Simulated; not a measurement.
## Energy and gradient calculation, with input and output: C$_{4}$H$_{4}$F$_{2}$

- system: C$_{4}$H$_{4}$F$_{2}$, SMILES C=CC(F)=CF
- method: NEVPT2/6-31G, RHF

A bond length was changed on purpose from its optimised value. Figures and captions count atoms from 1; the log counts them from 0 in places.

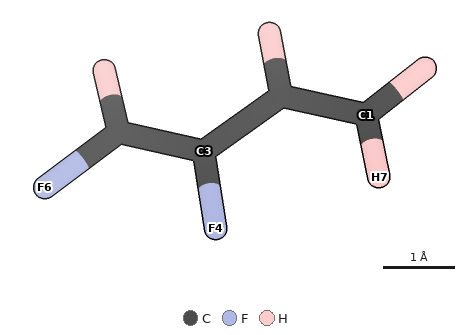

Figure 1. The input geometry (stick view, seen at a tilt; atoms are numbered from 1 in the order of the input).

**The input**
```yaml
crystal:
  periodic: [false, false, false]
  atoms:
    - {symbol: C, position_ang: [0.645569, -1.529096, -0.655283]}
    - {symbol: C, position_ang: [0.525769, -0.413996, 0.060617]}
    - {symbol: C, position_ang: [-0.541100, 0.441400, -0.024600]}
    - {symbol: F, position_ang: [-1.506000, 0.113100, -0.886300]}
    - {symbol: C, position_ang: [-0.656200, 1.556500, 0.694700]}
    - {symbol: F, position_ang: [-1.705200, 2.362500, 0.585900]}
    - {symbol: H, position_ang: [-0.116231, -1.828596, -1.364283]}
    - {symbol: H, position_ang: [1.511669, -2.168696, -0.546983]}
    - {symbol: H, position_ang: [1.296169, -0.124296, 0.768317]}
    - {symbol: H, position_ang: [0.090100, 1.876900, 1.408700]}
basis:
  gaussian:
    orbitals: 6-31G
correlation:
  method: sc_nevpt2
  active_space:
    window: {electrons: 2, orbitals: 2}
output:
  forces: true
```

Machine: 1 thread of Arm Neoverse N1, 98 GiB of memory available, shared host.

Launched with:
```bash
dft run input.yaml --threads 1 --pin off --max-ram 2610MiB --events-out events.jsonl --progress --plain --runs-dir runs
```

**What the program printed**
```
Functional definition: HF
  name "HF"
  exchange = exact_x
  correlation = 0
786 factors; integrals over basis functions are off by at most 2.4e-4 eV
mean field evaluation 1: about -9589.0853 eV, gradient 3.1e1 eV
mean field evaluation 2: about -9589.0960 eV, gradient 3.1e1 eV
mean field evaluation 4: about -9591.7461 eV, gradient 3.8e0 eV
mean field evaluation 8: about -9591.7961 eV, gradient 3.9e-4 eV
mean field -9591.79607142 eV, -352.4920040719 hartree, gradient 1.8e-6 eV, S^2 0.000000; 0 other end points of the search recorded, 0 dependent functions left out; unrestricted orbitals would lower it
reference -9591.79607142 eV, -352.4920040719 hartree; 23, 23 occupied and 39, 39 virtual orbitals, 786 factors
state -9592.60655795 eV, -352.5217889025 hartree
state -9592.60655795 eV, -352.5217889025 hartree; corrected -9607.70979226 eV, -353.0768225261 hartree
the calculation of the forces begins
Total energy: -9607.70979226 eV, -353.0768225261 hartree
Atom 0 at     0.645569    -1.529096    -0.655283 Å, force     0.316119    -1.109208    -0.584131 eV/Å
Atom 1 at     0.525769    -0.413996     0.060617 Å, force     2.989604    -1.491685     0.883919 eV/Å
Atom 2 at    -0.541100     0.441400    -0.024600 Å, force    -0.661729     2.225656     1.154491 eV/Å
Atom 3 at    -1.506000     0.113100    -0.886300 Å, force    -2.646290    -0.742166    -2.251064 eV/Å
Atom 4 at    -0.656200     1.556500     0.694700 Å, force     2.277144    -0.649434     1.019485 eV/Å
Atom 5 at    -1.705200     2.362500     0.585900 Å, force    -2.673589     2.091272    -0.250699 eV/Å
Atom 6 at    -0.116231    -1.828596    -1.364283 Å, force    -0.067295    -0.126648    -0.133985 eV/Å
Atom 7 at     1.511669    -2.168696    -0.546983 Å, force     0.104361    -0.167890    -0.051660 eV/Å
Atom 8 at     1.296169    -0.124296     0.768317 Å, force     0.283134    -0.088606     0.120941 eV/Å
Atom 9 at     0.090100     1.876900     1.408700 Å, force     0.078542     0.058708     0.092703 eV/Å
Dipole moment:     0.527883    -0.164445     0.226500 e Å
```

**Key numbers**

- outcome: converged
- total energy: −353.076823 hartree
- SCF energy: −352.492004 hartree
- correlation energy: −0.584818 hartree
- basis functions: 62
- largest force: 3.553 eV/Å
- SCF solution under orbital rotations: stable within restricted orbitals
- wall time: 6.6 s
- peak memory: 0.14 GiB
